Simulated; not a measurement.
**Tb2Y2H: one candidate of a structure search**

Where does this trial cell of Tb2Y2H go when cell and atoms are let free?

Program: an electronic-structure code. Level of theory: DFT PBE, scalar-relativistic, plane waves, PAW; 4f electrons in the core of a trivalent norm-conserving potential. These are calculated values, not measurements.

**1. The structure to begin with**

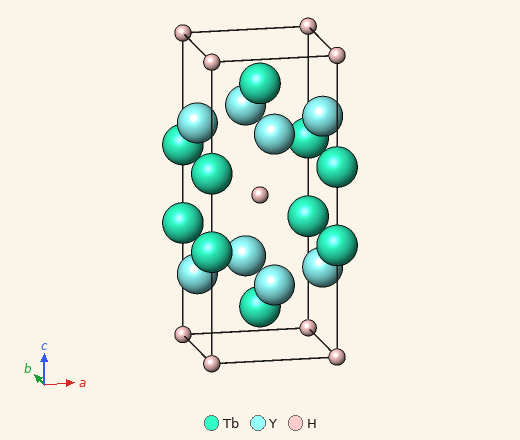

Start, viewed slightly off an axis; terbium teal, yttrium light teal, hydrogen pink. Atoms on the faces are drawn again on the opposite ones. The cell drawn here is the conventional one.

Structure file:

```cif
data_structure
_symmetry_space_group_name_H-M 'I4/mmm'
_symmetry_Int_Tables_number 139
_cell_length_a 4.4788
_cell_length_b 4.4788
_cell_length_c 10.8038
_cell_angle_alpha 90.000
_cell_angle_beta 90.000
_cell_angle_gamma 90.000
_cell_volume 216.72
loop_
_atom_site_label
_atom_site_type_symbol
_atom_site_symmetry_multiplicity
_atom_site_Wyckoff_symbol
_atom_site_fract_x
_atom_site_fract_y
_atom_site_fract_z
_atom_site_occupancy
Tb1 Tb 4 e 0.00000 0.00000 0.37000 1
Y1 Y 4 d 0.00000 0.50000 0.25000 1
H1 H 2 a 0.00000 0.00000 0.00000 1
```

The cell is invented: species swapped into a database cell of YSi2Ni2 (I4/mmm, No. 139), with H on the Y sites, Tb on the Si sites and Y on the Ni sites. Lengths come from tabulated atomic sizes and are only a guess.

**2. The guess as it stands, on a coarse mesh**

File input.yaml:

```yaml
crystal:
  lattice:
    - [-2.2393828, 2.2393828, 5.40189583]
    - [2.2393828, -2.2393828, 5.40189583]
    - [2.2393828, 2.2393828, -5.40189583]
  atoms:
    - { symbol: Tb, position: [0.37, 0.37, 0.0] }
    - { symbol: Tb, position: [0.63, 0.63, 0.0] }
    - { symbol: "Y", position: [0.75, 0.25, 0.5] }
    - { symbol: "Y", position: [0.25, 0.75, 0.5] }
    - { symbol: H, position: [0.0, 0.0, 0.0] }
basis:
  ecutwfc: 690
kpoints:
  mp_grid: { grid: [6, 6, 6] }
hamiltonian:
  xc: pbe
  pseudopotentials:
    kind: paw
    paw: { Tb: "pseudopotentials/pbe/nc/lanthanide_3plus/Tb.nc.paw" }
scf:
  occupations: { method: gaussian, width: 0.1 }
  lower_state_search: "off"
output:
  forces: true
  stress: true
  eigenvalues: true
```

Command:

```bash
$ dft run input.yaml --threads 1 --pin off --max-ram 2560MiB --backend cpu --events-out ev --progress --plain --runs-dir out
```

Log, shortened:

```text
Warning: RAYON_NUM_THREADS=1 ignored (pool sized by the plan → 1); use --threads N
Tb: read from a norm-conserving record beside PAW files; such a site has no one-centre terms, and under a hybrid no exact exchange with its core (scaled_semilocal), whatever hamiltonian.pseudopotentials.frozen_core_exchange says
[...]
Pseudopotentials: kind: paw
Pseudopotential: Tb, nc, valence charge 11, recommended cutoff 680.284656 eV (normal), <dir>
Pseudopotential: Y, paw, valence charge 11, recommended cutoff 420 eV (normal), Y.paw
Pseudopotential: H, paw, valence charge 1, recommended cutoff 420 eV (normal), H.paw
Functional definition: PBE
[...]
Crystal: 5 atoms, lattice volume = 108.358 Å³
[...]
SCF converged after 9 iterations
Free energy (F): -10021.851241 eV
[...]
E sigma→0 (E₀):  -10021.833236 eV
Entropy (-TS):   -0.036009 eV (-7.202 meV/atom)
Fermi energy:    11.754041 eV
[...]
--- Forces (eV/Å), atoms counted from 1 ---
  atom   1  Tb     0.00000000    -0.00000000     3.26242491
  atom   2  Tb     0.00000000     0.00000000    -3.26242491
  atom   3  Y      0.00000000    -0.00000000     0.00000000
  atom   4  Y      0.00000000     0.00000000     0.00000000
  atom   5  H      0.00000000     0.00000000     0.00000000
[...]
--- Stress (GPa, compression-positive) ---
       23.909441       0.000000       0.000000
        0.000000      23.909441       0.000000
        0.000000      -0.000000      17.370596
  P = ⅓ Tr σ = 21.7298 GPa (217.298 kbar)
--- Band table (eV; the first three rows and the last of 30) ---
[...]
```

Wall time 12 s (1 thread of Arm Neoverse V1, shared host); peak memory 0.5 GiB.

Read-out: pressure 21.7 GPa, largest force 3.26 eV/Å, gap on this mesh none (metal). A guess like this is first relaxed loosely on the coarse mesh.

(Continued in part 2 of 3.)
